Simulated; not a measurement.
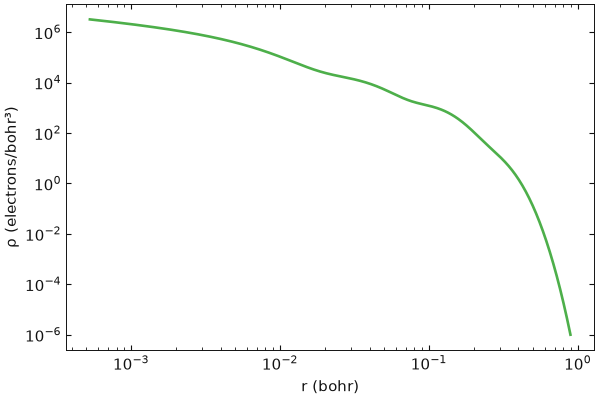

System: the Am⁶⁵⁺ ion, configuration [Ar] 3d10 4s2. Computed with the in-house radial solver: scalar-relativistic Kohn-Sham, SCAN, spin-polarised, spherical densities, finite nucleus.

```
Z 95
configuration [Ar] 3d10 4s2 4p0 5s0
relativity scalar-relativistic
functional scan,scan
spin polarised
nucleus finite rms 5.9048 fm
c 137.035999084
```

The plot shows the electron density ρ(r) on a logarithmic scale.

Q: Describe it and give its main numbers.

Answer: The density falls from 3.2×10⁶ electrons/bohr³ at the inner end (r = 0.00053 bohr) to 0.001 at r = 0.672 bohr, a common measure of the size of an atom or ion. The highest occupied orbital, 4s (⟨r⟩ = 0.272 bohr, −4947 eV), is also the most diffuse and sets the fall-off far out: over the last part drawn ln ρ falls by 31 per bohr, against 2√(−2ε) = 38 for the pure exponential. The steps in the slope mark the shells; the radial density has its minima at 0.017 and 0.075 bohr.

Timing: the run behind this needed 0.37 s on one thread (processor not recorded).
